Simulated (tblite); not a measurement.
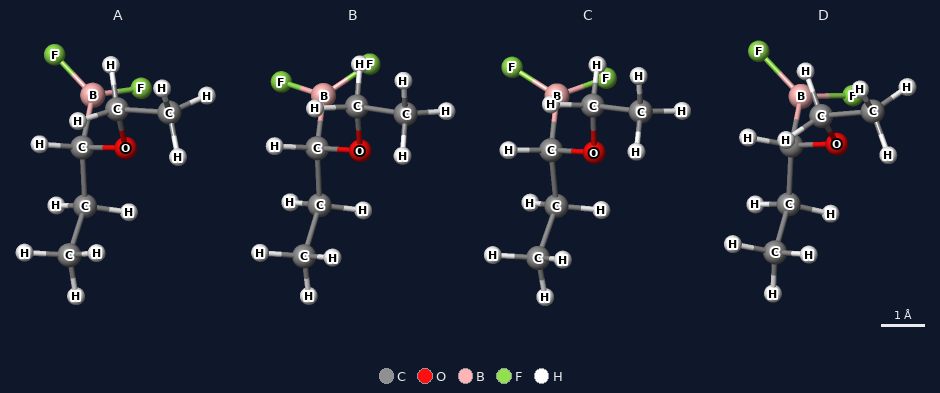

4 geometries from one relaxation of C5H11BF2O, in shuffled order. The picture is a ball-and-stick view, seen from a free direction.

All numbers below come from tblite 0.8.0, GFN2-xTB geometry optimisation, gas phase. 

### Put them in the order of the run, from the start to the converged end.

D, A, C, B. They are steps 0, 46, 79, 141, at +79.4 kJ/mol, +5.73 kJ/mol, +1.60 kJ/mol relative to the last. An F atom moves most after the best rigid fit: 1.13 Å. By element the largest moves are F 1.13 Å, H 0.74 Å, O 0.28 Å, C 0.26 Å, B 0.25 Å. Among the contacts that change: B–F 1.453 → 1.320 Å, B–F 1.437 → 1.314 Å, C–H 1.116 → 1.088 Å, C–H 1.122 → 1.103 Å. Among the angles between lasting bonds that change: F–B–F 119.8° → 113.7°, O–C–B 109.3° → 114.7°, C–B–F 119.9° → 125.2°. Groups turn about B–C by about 45°, C–O by about 30°. After 141 geometry steps the energy has fallen by 79.4 kJ/mol.

Run time: the GFN2-xTB geometry optimisation behind this (20 atoms in its input) needed 1 s on one thread of Arm Neoverse V1, with a peak memory of 0.18 GiB. The host was shared with other jobs, which can slow a run.
